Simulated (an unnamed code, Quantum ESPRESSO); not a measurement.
# AlCu in the L11 ordering: electron–phonon coupling with Quantum ESPRESSO, part 4 of 4

Each step names its level of theory.

So far, highest frequency, solved or plainly interpolated (cm⁻¹): step 4 (second program, linear response: Methfessel–Paxton smearing …) 341. The relaxed cell has a = 2.784, c = 12.335 Å (conventional setting).

The structure was built from a prototype and need not be the compound's stable phase.

## (5) Resistivity: Methfessel–Paxton smearing of 0.2 eV (continued)

Level of this step: DFT PBE, scalar-relativistic, plane waves, PAW (unnamed code).

Some points of the scattering mesh along the symmetry lines, up to three branches each (those of largest λ), at most 39 rows; the frequencies are those of the scattering step, which can differ from the solved and plainly interpolated ones; single rows converge slowly. Mode couplings:

```
    q1      q2      q3  branch  ħω (meV)     λ_q  half width (meV)
0.1667  0.1667  0.1667       1      5.25   0.163           0.00443
0.1667  0.1667  0.1667       2      5.25   0.163           0.00443
0.1667  0.1667  0.1667       3      9.33   0.021           0.00181
0.3333  0.3333  0.3333       1       9.7   0.119             0.011
0.3333  0.3333  0.3333       2       9.7   0.119             0.011
0.3333  0.3333  0.3333       6     33.44  0.0271            0.0299
   0.5       0       0       1      12.2  0.0911            0.0134
   0.5       0       0       5      31.8    0.03              0.03
   0.5       0       0       6     37.64  0.0969             0.135
0.3333       0       0       1     11.38   0.095            0.0121
0.3333       0       0       5     32.92  0.0816            0.0873
0.3333       0       0       6     34.11   0.082            0.0942
0.1667       0       0       1      7.63   0.228            0.0131
0.1667       0       0       2       9.3  0.0953           0.00813
0.1667       0       0       3     11.04  0.0883            0.0106
0.3333       0  0.3333       1     11.44   0.054           0.00697
0.3333       0  0.3333       5     33.22  0.0609            0.0663
0.3333       0  0.3333       6      35.2  0.0571            0.0698
0.1667       0  0.1667       1      6.89   0.207           0.00968
0.1667       0  0.1667       2      8.18   0.136           0.00897
0.1667       0  0.1667       5     25.26   0.091            0.0573
```

Largest shares of lambda; single rows converge slowly. Strongest modes:

```
     q1       q2        q3  star  branch  ħω (meV)     λ_q  half width (meV)
      0  0.08333   0.08333     6       1     3.634  0.4371          0.005693
      0  0.08333    0.1667    12       1     6.233   0.189          0.007244
      0        0   0.08333     6       1     4.144  0.3658          0.006198
0.08333   0.1667      0.25    12       1      7.69   0.156            0.0091
      0  0.08333    0.1667    12       2     8.207  0.1514           0.01006
      0  0.08333   -0.1667    12       1     8.161  0.1461          0.009603
      0  0.08333      0.25    12       1     9.105  0.1406            0.0115
0.08333   0.1667  -0.08333    12       1     7.995   0.136          0.008574
```

300 K. Cumulative share of the conductivity, along x against mean free path:

```
mean free path (nm)  cumulative share of the conductivity, along x
               5.62                                        0.00203
               6.31                                        0.00696
               7.08                                         0.0110
               7.94                                         0.0199
               8.91                                         0.0330
                 10                                         0.0593
               11.2                                         0.0928
               12.6                                          0.133
               14.1                                          0.199
               15.8                                          0.368
               17.8                                          0.588
               19.9                                          0.782
               22.4                                          0.906
               25.1                                          0.982
```

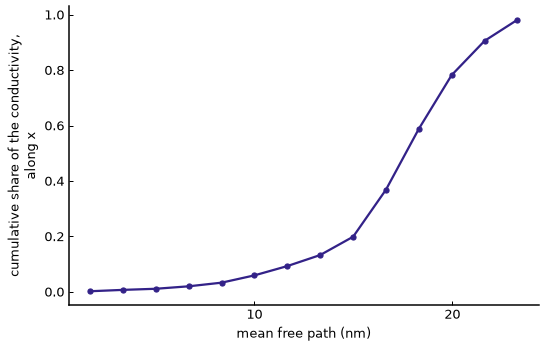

Cumulative share of the conductivity, along x against mean free path.

Resistivity by mesh:

```
    mesh  T (K)  mean rho (μΩ cm)
12x12x12     20           0.00807
12x12x12    300             5.124
12x12x12    800             14.49
   6x6x6     20           0.00676
   6x6x6    300             5.436
   6x6x6    800             15.25
   3x3x3     20          0.002804
   3x3x3    300              5.32
   3x3x3    800             14.96
```

The modes has structure finer than the step of the table below, so its rows give means over 20 cm⁻¹, whole bins alone (the curve runs from -10 to 337 cm⁻¹). Peaks (cm⁻¹: height): Al 219.1: 0.0215, 264.9: 0.0693; Cu 103.4: 0.0658, 149.2: 0.0564, 264.9: 0.0088.

Phonopy on the run's constants, 21x21x21 mesh, Gaussian sigma 2.5 cm⁻¹. Table of modes by wavenumber; means over each step; values in 1/cm⁻¹/cell:

```
wavenumber (cm⁻¹)       Al       Cu
                0   5.2e-6   1.3e-5
               20   1.1e-4   2.7e-4
               40   4.0e-4  0.00115
               60   9.4e-4  0.00351
               80  0.00173   0.0112
              100  0.00389   0.0476
              120  0.00194   0.0227
              140  0.00166   0.0354
              160  0.00383   0.0174
              180  0.00849  0.00147
              200   0.0122   9.6e-4
              220   0.0187   7.9e-4
              240   0.0126   3.7e-4
              260   0.0404  0.00399
              280   0.0234  0.00277
              300   0.0174   4.6e-4
              320  0.00223   6.2e-5
```

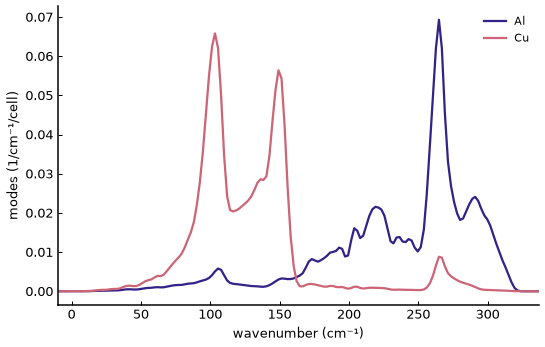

Modes, plotted against wavenumber.

Harmonic mean-square displacement, third of the trace. U eq, by row:

```
T (K)  Al1 U_eq (Å²)  Cu2 U_eq (Å²)
    0        0.00288        0.00231
  100         0.0036        0.00377
  300         0.0075         0.0097
  600        0.01427        0.01909
```

The crystal's axes are tilted against x, y and z, so components by x, y and z mix them. By its own test the run is not converged in the mesh. λ = 0.291 and 5.12 μΩ cm at 300 K. The run's own test puts 13 % between its two finest meshes on the component of the resistivity at 300 K that moves most, so it is not converged.

## (6) What came out

```json
{"run": "PBE, q 2×2×2, k 6×6×6, scattering 12×12×12 (Methfessel–Paxton smearing of 0.2 eV)", "coupling constant λ": "0.291", "log mean phonon energy ħω_log": "19.3 meV", "states at the Fermi level": "0.314 states/eV/spin/cell", "resistivity at 300 K, principal values": "4.82, 4.82, 5.74 μΩ cm", "Drude plasma energy": "8.24 eV", "resistivity times mean free path": "8.35 × 10⁻¹⁶ Ω m²", "change between its two finest scattering meshes": "λ 8 %, resistivity at 300 K 13 %", "time of that run": "44 s", "coupling λ by Gaussian sums at 0.2 eV, Quantum ESPRESSO, GBRV, cutoff 707 eV, q 2×2×2, k 8×8×8": "0.219"}
```

In words: On the last rung that gave a resistivity at the base settings (q 2×2×2, k 6×6×6, scattering 12×12×12), AlCu in the L11 ordering has λ = 0.29 and a phonon-limited resistivity of 5.12 μΩ cm at 300 K. Under gradient-corrected functionals ph.x can misplace modes where the density is low; no frozen-phonon run checks these frequencies. In the last run that gave them, λ from the Gaussian sums still varies by a factor of 1.9 between widths of 0.1 and 0.4 eV; these sums hold few wavevectors and leave out the zone centre. The coupling is weak (λ = 0.29 in the run with Methfessel–Paxton smearing of 0.2 eV), so phonons raise the electrons' mass at the Fermi surface by about 29 %. Values of ρ(T) under 50 K rest on the softest modes, mostly interpolated ones, and are the least sure of the table. The high-temperature form ρ = 2π k_B T λ_tr/(ħ ε₀ ω_p²) gives 5.47 μΩ cm along x at 300 K, against 5.12 from the Boltzmann equation. The three lowest branches give 50 % of λ. By the run's own test, which takes the component that moves most, the resistivity at 300 K moves by 13 % between its two finest scattering meshes, so it is not converged. In the run quoted no mode is imaginary at the wavevectors of the 2×2×2 mesh; wavevectors off that mesh are interpolated. Only scattering by harmonic phonons counts; impurities, grain boundaries and thermal expansion are left out. The crystal's axes are tilted against x, y and z, so components by x, y and z (plasma energy, λ_tr, Hall coefficient) mix them and can look isotropic. The structure was built by hand as an ordered model, and its stability against other phases was not tested.

Measured cost of this study's runs, whether or not they are used above (PBE, AlCu, 2 atoms), on shared hosts:

| program | run | k-mesh | cutoff | q-mesh | dense mesh | hardware | wall time |
| --- | --- | --- | --- | --- | --- | --- | --- |
| unnamed code | cell relaxation | 12×12×12 | 420 eV | – | – | 4 threads of Arm Neoverse V2 | 2.3 s |
| unnamed code | DFPT phonons and electron-phonon coupling | 6×6×6 | 420 eV | 2×2×2 | 12×12×12 | 4 threads of Arm Neoverse V2 | 44 s |

Each time is that of one step. Some steps read the files of earlier runs, which need not all be listed here.

[Logs are printed without paths, hosts, clocks, repeated set-up lines and the standing remarks that a program may print on its own settings, such as how far it seeks lower states.]

[Hosts, paths, dates, database ids (printed as entryN), source tags and the programs' standing remarks are cut or masked in the printed files.]

[This study's Quantum ESPRESSO runs used version 7.5.]
